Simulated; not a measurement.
Consider MnO2 (1T sheet).

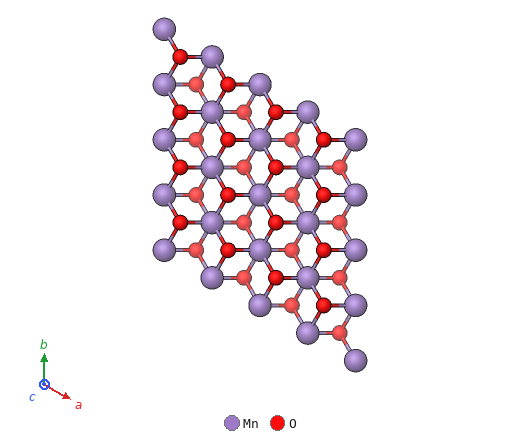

The structure (manganese light purple, oxygen red). 4×4×1 cells are drawn. Some periodic images of atoms are drawn too.

The cell holds 3 atoms: 1 Mn and 2 O. Cell: a = 2.735 Å, b = 2.735 Å, c = 28.557 Å, α = 90.0°, β = 90.0°, γ = 120.0°. Vacuum lies along c.

```xyz
3
Lattice="0.0000 -1.9338 1.9338 1.9338 0.0000 -1.9338 16.4876 16.4876 16.4876" Properties=species:S:1:pos:R:3
Mn    5.3055    5.3055    5.3055
O     7.1704    5.2366    5.2366
O     5.3744    3.4406    5.3744
```

The structure was relaxed with PBEsol. The structure was generated from a model, not taken from a measurement. The runs that relaxed it are not among those shown. The program's search for lower electronic states was switched off, so nothing shows that the state found is the lowest. PAW set soft_2, made with PBE.

A constrained-RPA run (non-magnetic PBEsol; Mn d, bands v2 to c3, 6×6×1 mesh, medium accuracy) builds 5 functions on bands 4.4 eV wide, with 3.0 electrons in the window. The bare on-site interaction is 17.4 eV and the bare J 0.55 eV.

Estimate U, U′ and J.

On the Mn d shell, U = 4.52 eV (26 % of the bare value), U′ = 3.65 eV, J = 0.41 eV.

The parent state is non-magnetic and the interaction static (zero frequency); U depends on the window and the orbitals, so it belongs to this model alone.

Cost of the run (SCF and constrained RPA, PBEsol, MnO2, 3 atoms, k-mesh 12×12×1, cutoff 420 eV, screening k-mesh 6×6×1): 81 s of wall time on 4 threads of Arm Neoverse V1, shared host.

[Paths, hosts, dates, memory and timing lines, banners, echoed tables and standing remarks are left out of the program output.]

[Logs are printed without paths, hosts, clocks, repeated set-up lines and the standing remarks that a program may print on its own settings, such as how far it seeks lower states.]

[Runs of the session that timed out or met a known fault of the program may be left out.]

[Hosts, paths, dates, database ids (printed as entryN), source tags and the programs' standing remarks are cut or masked in the printed files.]
